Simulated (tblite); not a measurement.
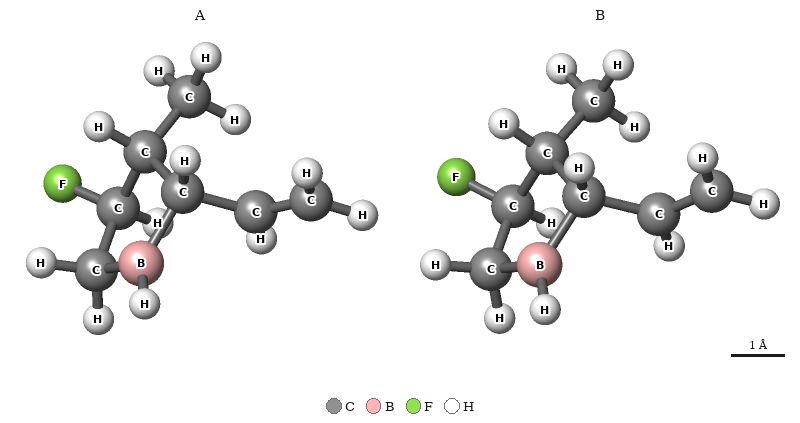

Two geometries of C$_{7}$H$_{12}$BF, drawn at one scale. One is the start of a relaxation, the other its converged end. The picture is a ball-and-stick view, seen from a free direction.

Computed with tblite, GFN2-xTB geometry optimisation, gas phase. 

Which geometry has the lower energy?

Answer. Structure A is the relaxed one. After 90 geometry steps the energy has fallen by 22.2 kJ/mol. An H atom moves most after the best rigid fit: 0.31 Å. By element the largest moves are H 0.31 Å, F 0.20 Å, C 0.17 Å, B 0.09 Å. Among the contacts that change: B–H 1.191 → 1.165 Å, C–H 1.116 → 1.092 Å, C–C 1.344 → 1.321 Å, C–C 1.552 → 1.534 Å. Among the angles between lasting bonds that change: B–C–H 110.6° → 117.2°, B–C–H 110.4° → 116.6°, C–C–H 112.9° → 107.8°.

Timing: the GFN2-xTB geometry optimisation behind this (21 atoms in its input) needed 0.5 s of wall time on one thread of Arm Neoverse V2, with a peak memory of 0.18 GiB. The host was shared, so the time is rough.
